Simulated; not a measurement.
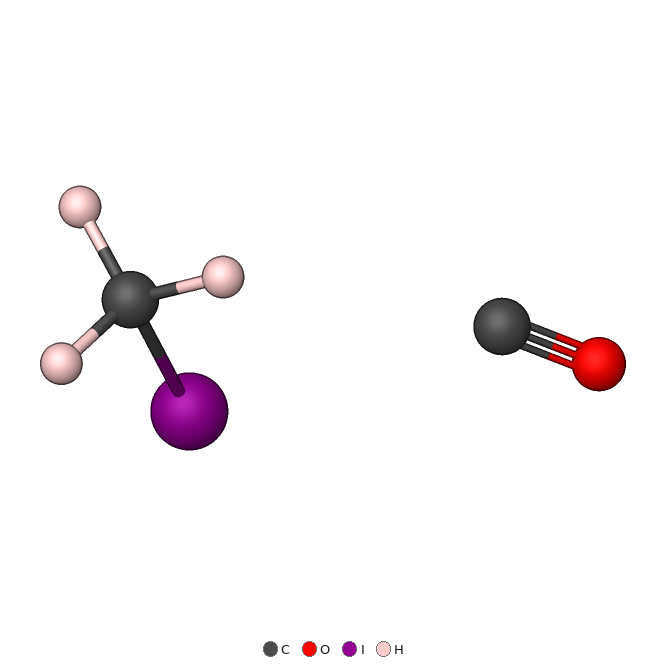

Harmonic vibrations computed with RKS PBE0-D4/def2-TZVP, core potentials on I at a stationary point of the same level.

> How many imaginary frequencies does it have?

A minimum: no imaginary frequency, and the lowest mode lies at 37 cm⁻¹.

> List the wavenumbers.

15 modes: 37, 39, 80, 86, 101, 557, 901, 906, 1279, 1460, 1466, 2241, 3099, 3217, 3217 cm⁻¹.

The PBE0-D4/def2-TZVP vibrational analysis behind this (7 atoms in its input) needed 54 s of wall time on 4 threads of Intel Xeon Platinum 8488C. The host was shared, and the program was a development build.
